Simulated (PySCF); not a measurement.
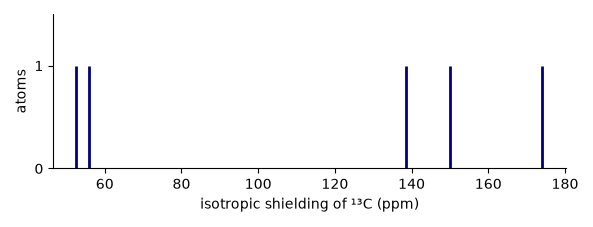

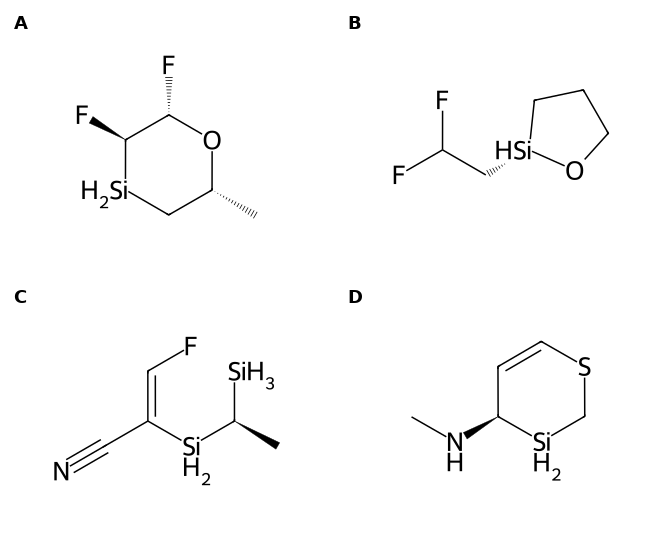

The sticks are computed shieldings of one of the molecules, for one fixed geometry (GFN2-xTB) with near-equal lines merged to their mean. Low shielding means a high chemical shift. Method: GIAO PBE0/pcSseg-1 NMR shielding, non-relativistic, gas phase (PySCF 2.14.0).

Match the spectrum to a structure.

D, `CN[C@H]1C=CSC[SiH2]1`. Its 5 C atoms give lines at 52.6, 55.8, 138.7, 149.9, 174.1 ppm.

The geometry is semi-empirical. Around Si such bond lengths and angles can be off by a tenth of an ångström or more and by several degrees, and values that hang on the shape move with them.

Timing: 4 timed runs behind this (PBE0/pcSseg-1 NMR shielding; inputs of 19 atoms) took 28 to 53 s of wall time each, on one thread of various AMD EPYC and Intel Xeon processors. The hosts were shared, so the times are rough.
